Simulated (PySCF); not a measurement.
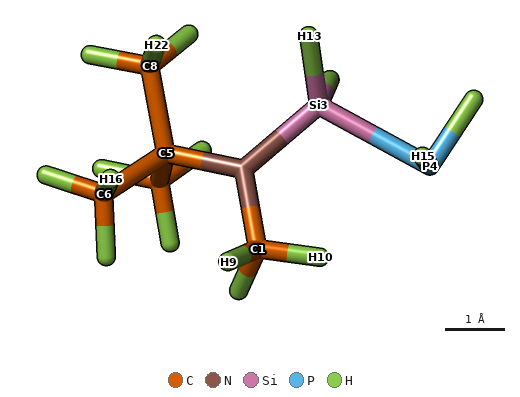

*The structure (stick view, seen at a tilt; atoms are numbered from 1 in the order of the input).*

Bond lengths as drawn: C–C 1.53 Å, C–H 1.08 to 1.09 Å, C–N 1.45 to 1.46 Å, H–P 1.38 Å, H–Si 1.47 to 1.48 Å, N–Si 1.72 Å and P–Si 2.24 Å.

**NMR shielding calculation of C$_{5}$H$_{16}$NPSi**

- system: C$_{5}$H$_{16}$NPSi
- method: GIAO PBE0/pcSseg-1 NMR shielding, non-relativistic, gas phase (PySCF 2.14.0)

The geometry comes from this level: GFN2-xTB. It belongs to a series of runs on one base structure; here: H on N replaced by tBu. Figures and captions count atoms from 1; the log counts them from 0 in places.

### Input file
```
{"job": {"kind": "nmr", "xc": "PBE0", "basis": "pcSseg-1"}, "charge": 0, "multiplicity": 1}
C      0.768617    -1.657616     0.139297
N      0.436310    -0.247794     0.156138
Si     1.618421     0.951671    -0.172577
P      3.585499    -0.073401    -0.493719
C     -0.993186     0.067344     0.130460
C     -1.777233    -0.873704     1.054544
C     -1.530692    -0.052240    -1.301669
C     -1.221898     1.495282     0.624196
H      0.551751    -2.124336     1.103306
H      1.834526    -1.775906    -0.057169
H      0.224608    -2.194204    -0.641918
H      1.400406     1.722438    -1.412792
H      1.717080     1.906518     0.944701
H      4.287365     1.111479    -0.547293
H      3.866752    -0.243340     0.846455
H     -1.350694    -0.859652     2.054481
H     -1.778437    -1.894420     0.683738
H     -2.809983    -0.539983     1.118816
H     -1.394050    -1.059958    -1.685432
H     -2.591564     0.182960    -1.328741
H     -1.000668     0.638859    -1.951616
H     -0.806838     1.620051     1.619588
H     -0.759060     2.218188    -0.038752
H     -2.288768     1.701527     0.663909
```

The first line tells a small driver script what to run in PySCF; the rest is the geometry in Å.

Hardware: 1 CPU thread, shared host.

Launch command:
```bash
OMP_NUM_THREADS=1 python <driver script> task.json out
```

### Log
```
coarse grid: 19664 points
cycle   1  E = -885.0357198344  dE =  6.354e-01  |g| = 4.845e-01  |ddm| = 4.178e+00
cycle   2  E = -885.0155814587  dE =  2.014e-02  |g| = 5.734e-01  |ddm| = 1.097e+00
cycle   3  E = -885.0947612367  dE = -7.918e-02  |g| = 9.118e-02  |ddm| = 6.926e-01
cycle   4  E = -885.0963546652  dE = -1.593e-03  |g| = 3.228e-02  |ddm| = 1.217e-01
cycle   5  E = -885.0965774450  dE = -2.228e-04  |g| = 4.541e-03  |ddm| = 3.405e-02
cycle   6  E = -885.0965815647  dE = -4.120e-06  |g| = 1.856e-03  |ddm| = 7.098e-03
final grid: 176840 points
cycle   7  E = -885.1455093145  dE = -1.073e-04  |g| = 1.100e-02  |ddm| = 5.987e-02
cycle   8  E = -885.1454937449  dE =  1.557e-05  |g| = 1.341e-02  |ddm| = 2.504e-02
cycle   9  E = -885.1455400538  dE = -4.631e-05  |g| = 1.497e-03  |ddm| = 1.516e-02
cycle  10  E = -885.1455405018  dE = -4.480e-07  |g| = 4.788e-04  |ddm| = 2.013e-03
cycle  11  E = -885.1455405470  dE = -4.523e-08  |g| = 1.089e-04  |ddm| = 4.869e-04
cycle  12  E = -885.1455405492  dE = -2.168e-09  |g| = 4.049e-05  |ddm| = 1.281e-04
cycle  13  E = -885.1455405496  dE = -3.640e-10  |g| = 3.545e-06  |ddm| = 3.677e-05
```

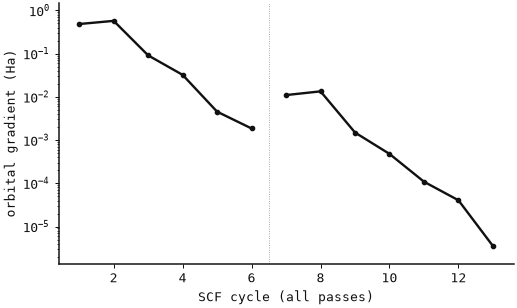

*Convergence of the self-consistent field: orbital gradient against the SCF cycle. The dotted line marks the change from a coarse to the final integration grid.*

The first 6 cycles use a coarse grid, the final grid takes over at cycle 7, and the field converges after 13 cycles in all.

```
converged SCF energy = -885.1455405496

GIAO shielding tensors (ppm)
atom      isotropic    diamagn.    paramagn.     s11        s22        s33       span
  0 C      151.613     245.455     -93.842    135.194    140.855    178.790     43.596
  1 N      237.255     330.795     -93.540    195.836    219.510    296.419    100.583
  2 Si     388.334     882.513    -494.180    323.119    385.771    456.110    132.991
  3 P      617.691     968.594    -350.903    551.053    606.458    695.563    144.510
  4 C      133.375     238.546    -105.171    114.865    125.444    159.816     44.951
  5 C      155.276     248.772     -93.496    139.190    144.115    182.523     43.333
  6 C      163.493     248.151     -84.658    141.688    159.611    189.179     47.491
  7 C      153.075     250.525     -97.450    138.876    139.947    180.402     41.526
  8 H       29.149      31.212      -2.063     24.040     27.330     36.076     12.036
  9 H       28.969      31.617      -2.648     21.435     30.941     34.531     13.096
 10 H       29.168      31.473      -2.305     24.477     27.479     35.548     11.072
 11 H       26.338      31.316      -4.978     21.665     26.070     31.279      9.615
 12 H       26.137      31.670      -5.533     20.924     26.338     31.148     10.224
 13 H       30.881      30.015       0.866     25.646     26.828     40.168     14.522
 14 H       30.651      31.257      -0.606     25.033     28.286     38.634     13.601
 15 H       30.495      31.720      -1.225     27.132     27.967     36.386      9.253
 16 H       30.213      31.791      -1.578     26.005     29.134     35.501      9.496
 17 H       30.784      31.451      -0.667     26.945     28.439     36.968     10.023
 18 H       30.073      31.742      -1.669     25.696     29.143     35.380      9.685
 19 H       31.105      31.600      -0.495     26.955     28.591     37.769     10.814
 20 H       30.546      31.866      -1.320     26.213     29.458     35.966      9.753
 21 H       30.222      32.601      -2.378     26.899     28.088     35.679      8.780
 22 H       30.178      32.702      -2.524     26.061     29.337     35.135      9.075
 23 H       30.531      31.978      -1.447     26.620     28.210     36.763     10.143
```

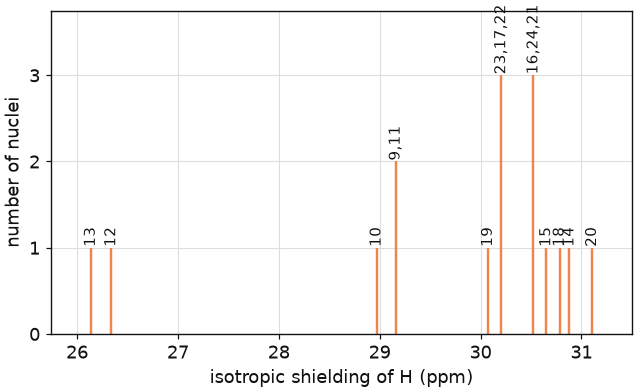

*Isotropic shieldings of the hydrogen nuclei in this fixed geometry, labelled by atom number; shielding grows to the right, so chemical shift grows to the left.*

The least shielded is H13 (26.1 ppm), the most shielded H20 (31.1 ppm).

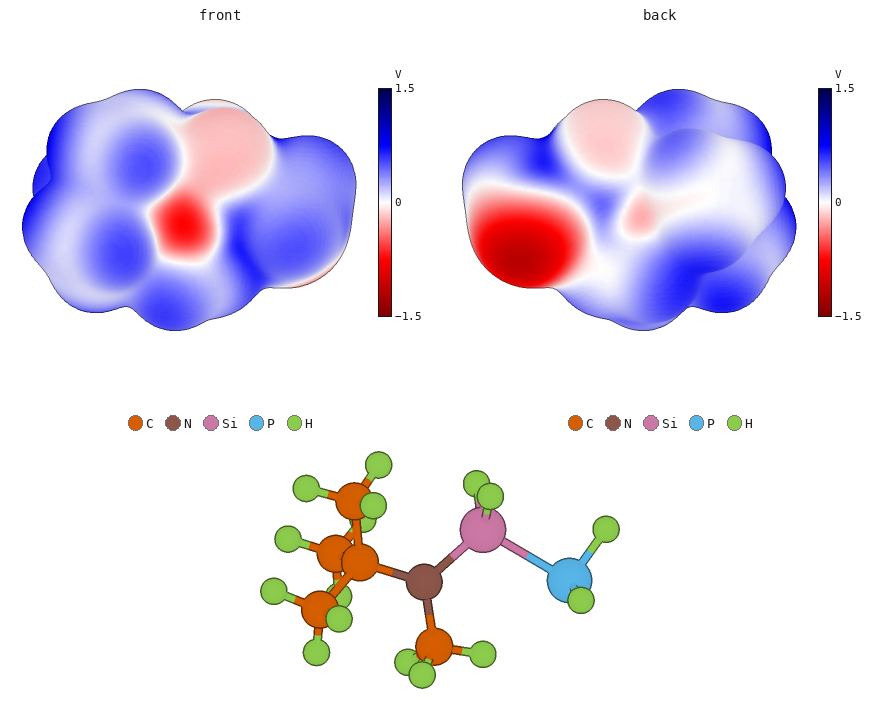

*The electrostatic potential painted on the density surface at 0.002 e/bohr³, seen face on and from behind; the colour scale runs from red (negative) to blue (positive). The bare structure is drawn below in the same view.*

A positive charge is drawn to the negative regions and a negative charge to the positive ones.

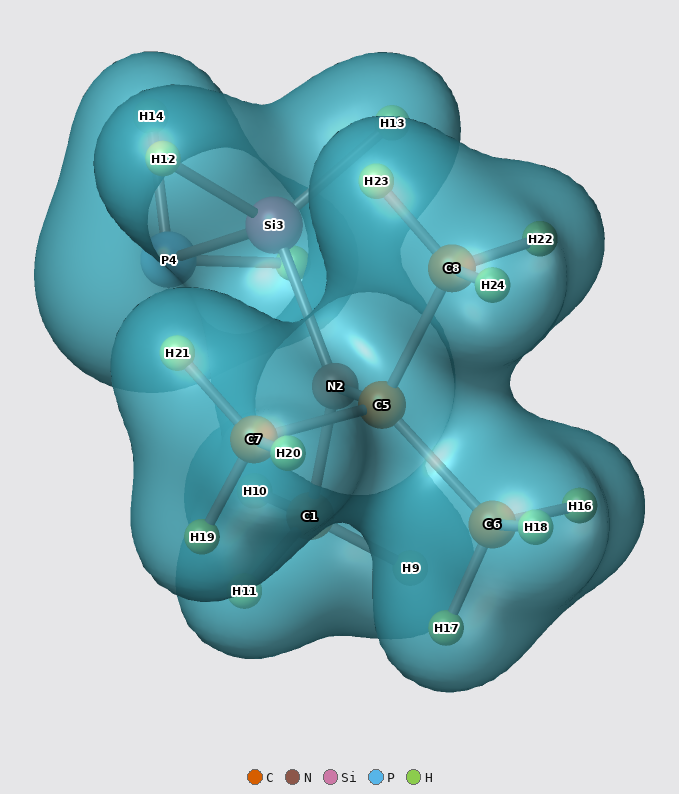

*Isosurface of the electron density at 0.2 e/Å³ (cyan), seen at an oblique angle.*

At this value the surface is in one piece. On the grid the lowest density along these lines, outside the cores, is 1.8 e/Å³ (C–N, 1.45 Å), 1.7 e/Å³ (C–C, 1.53 Å), 0.93 e/Å³ (Si–N, 1.72 Å) and 0.65 e/Å³ (Si–P, 2.24 Å).

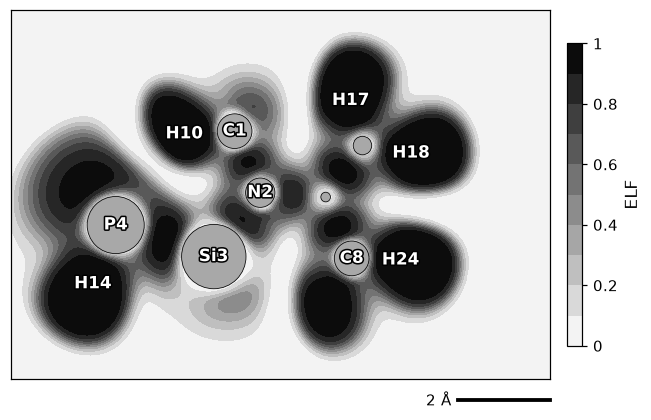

*ELF on the plane of atoms C1, N2 and Si3. Grey discs, where drawn, cover atomic cores.*

The section cuts through C, N, Si, P and H sites. C–N (1.45 Å): the ELF peaks at about 0.90 between the atoms, which marks a covalent bond. Si–N (1.72 Å): the ELF peaks at about 0.90 between the atoms, which marks a polar covalent bond. Si–P (2.24 Å): the ELF peaks at about 0.95 between the atoms (localised, shared-pair bonding). C–H (1.09 Å): the ELF climbs to about 1 towards the hydrogen, as it does in any bond to H; a covalent bond by its length. P–H (1.38 Å): the ELF climbs to about 1 towards the hydrogen.

### Results in brief

- outcome: converged
- total energy: −885.145541 hartree
- HOMO: −6.28 eV
- LUMO: 0.69 eV
- dipole moment: 1.62 D
- isotropic shielding, C: 133.4 to 163.5 ppm
- isotropic shielding, N: 237.3 ppm
- isotropic shielding, Si: 388.3 ppm
- isotropic shielding, P: 617.7 ppm
- isotropic shielding, H: 26.1 to 31.1 ppm
- wall time: 64 s
- peak memory: 1.1 GiB

Hardware used: one thread of Arm Neoverse V2. The machine was shared with other jobs.
